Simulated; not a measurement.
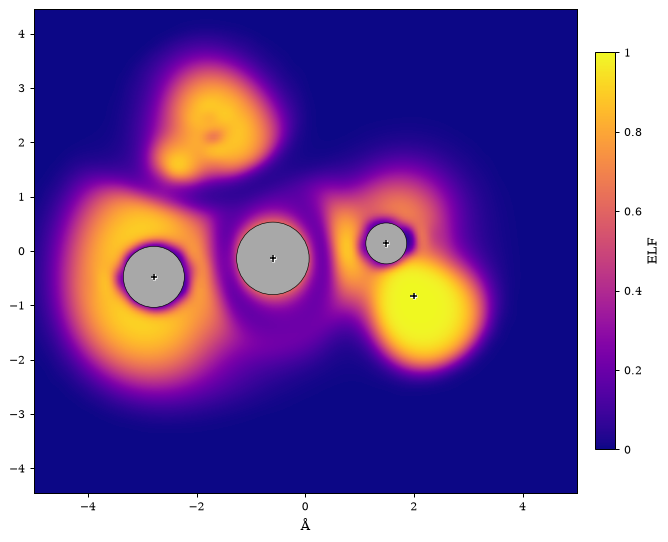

The electron localisation function on a plane through atoms (crosses mark nuclei in the plane; grey discs cover the cores).

Theory: RKS PBE0-D4/def2-TZVPP.

Candidates:
A. CH$_{3}$InS···HF
B. CH$_{8}$NSi···H
C. H$_{4}$N$_{2}$Si···H$_{2}$S

### Which candidate gave the map?

Candidate A: CH$_{3}$InS···HF on the plane of atoms In1, C5 and H7, which holds In, S, C and H. C–In (2.10 Å): the ELF peaks at about 0.85 in the valence shell of C, 0.7 Å from its nucleus, and drops to about 0.20 between the two atoms. In–S (2.22 Å): the ELF peaks at about 0.70 in the valence shell of S, 0.9 Å from its nucleus, and drops to about 0.25 between the two atoms.

Run times: 3 timed runs behind this (PBE0-D4/def2-TZVPP; inputs of 8 to 12 atoms) took 1.9 to 3.5 s of wall time each, on 4 threads of various Arm Neoverse processors. The hosts were shared with other jobs. The program was a development build.
